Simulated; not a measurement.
## Electronic structure of CH$_{4}$AlNO (SMILES [NH2][Al]1[CH2][O]1) in real space

Input

```
crystal:
  periodic: [false, false, false]
  atoms:
    - { symbol: "N", position_ang: [-0.6198, 1.8177, -0.3339] }
    - { symbol: Al, position_ang: [-0.4565, -0.023, -0.1035] }
    - { symbol: C, position_ang: [0.8192, -1.3107, 0.4563] }
    - { symbol: O, position_ang: [0.2445, -1.6549, -0.71] }
    - { symbol: H, position_ang: [-1.1031, 1.9894, -1.3025] }
    - { symbol: H, position_ang: [-1.3685, 2.1949, 0.3605] }
    - { symbol: H, position_ang: [0.615, -1.9844, 1.3146] }
    - { symbol: H, position_ang: [1.9613, -1.0861, 0.2627] }
basis:
  gaussian: { orbitals: def2-SVP }
hamiltonian:
  xc: pbe0
relax:
  f_tol: 0.02
  max_steps: 40
output:
  orbitals: {}
```

Launched as:

```sh
dft run input.yaml --threads 1 --pin off --max-ram 2048MiB --backend cpu --events-out ev --progress --plain --runs-dir out
```

The fields are those of the run's last geometry, not of the input's.

All numbers below come from an electronic-structure code, RKS PBE0/def2-SVP.

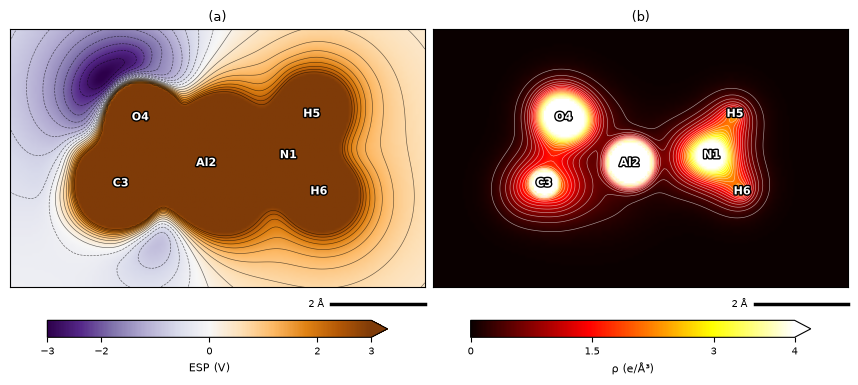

Figure 1. (a) electrostatic potential; (b) electron density on the plane of atoms N1, Al2 and O4.

Q: What does the map show?

A:
- The section cuts through N, Al, C, O and H sites.
- C–O (1.47 Å): the density is about 1.8 e/Å³ at the midpoint, with its minimum of 1.6 e/Å³ about 0.6 Å from C.
- Al–O (1.72 Å): the density is about 0.83 e/Å³ at the midpoint.
- Al–N (1.76 Å): ρ is about 0.85 e/Å³ halfway.
- C–Al (1.89 Å): the density is about 0.67 e/Å³ at the midpoint.
- N–H (1.01 Å): ρ at the midpoint is about 2.7 e/Å³.
- In this plane, outside the dense part of the molecule, the potential is most negative (−3.0 V) near O4.

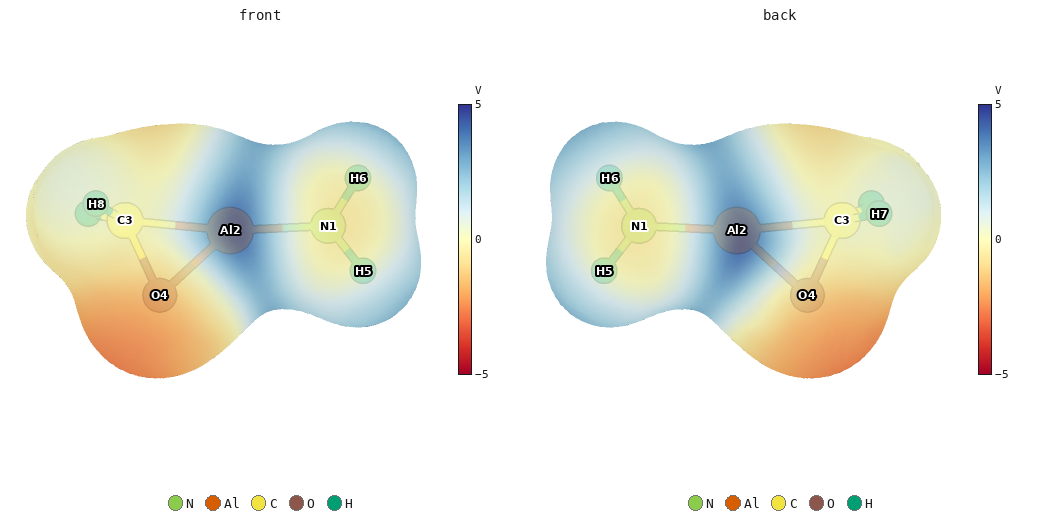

Figure 2. The electrostatic potential painted on the density surface at 0.004 e/bohr³, seen from the front and from behind; red is negative and blue positive.

Q: Which sites attract a positive test charge, and which a negative one?

A: A positive charge is drawn to the negative regions and a negative charge to the positive ones. The most negative region (about −2.6 V, or −60 kcal/mol for a unit charge) lies over O4, the most positive (about +4.0 V, or +92 kcal/mol for a unit charge) over Al2. O4 is a likely acceptor of a hydrogen bond.

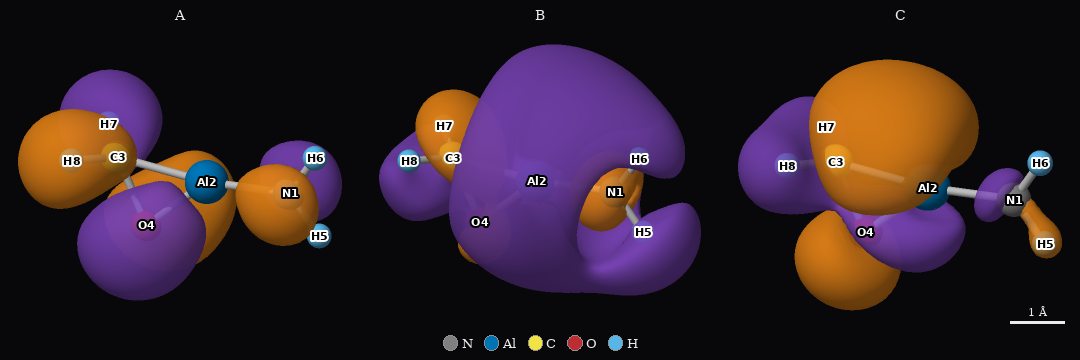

Figure 3. Three frontier orbitals at ±0.06 Å⁻³ᐟ² (orange and purple are the two phases), in no order.

Q: Order the three orbitals by energy and name them.

A: A is the HOMO−1 (−7.14 eV). By Hirshfeld shares it lies mainly on O4 (about 65 %), C3 (about 10 %), H7 (about 5 %) and H8 (about 5 %). C is the HOMO (−6.07 eV). It lies mainly on O4 (about 35 %), C3 (about 30 %) and Al2 (about 25 %). B is the LUMO (−0.75 eV). By Hirshfeld shares it lies mainly on Al2 (about 55 %), C3 (about 15 %) and N1 (about 10 %).

Q: What is the HOMO–LUMO gap?

A: 5.32 eV between the orbital energies.

Cost: the PBE0/def2-SVP relaxation behind this (8 atoms in its input) took 27 s of wall time on one thread of Arm Neoverse V2, with a peak memory of 0.14 GiB. The host was shared with other jobs. The program was a development build.
